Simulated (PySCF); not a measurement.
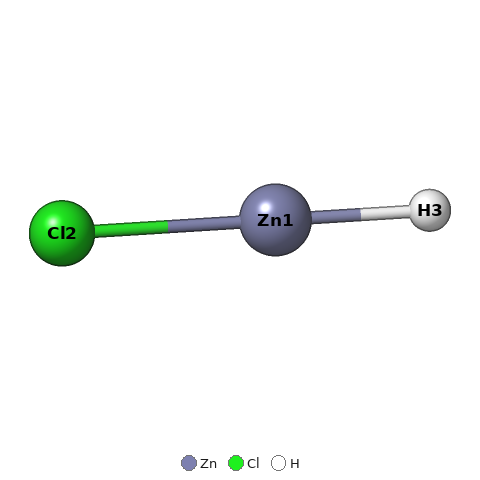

The computed structure is the end point of a PBE0-D4/def2-TZVP optimisation. No frequency run is at hand to confirm it as a minimum.

Give these bond angles: Cl2–Zn1–H3.

```csv
angle,degrees
Cl2–Zn1–H3,180.0
```

Run time: the PBE0-D4/def2-TZVP relaxation behind this (3 atoms in its input) took 22 s on 4 threads of Arm Neoverse V1. The host was shared with other jobs.
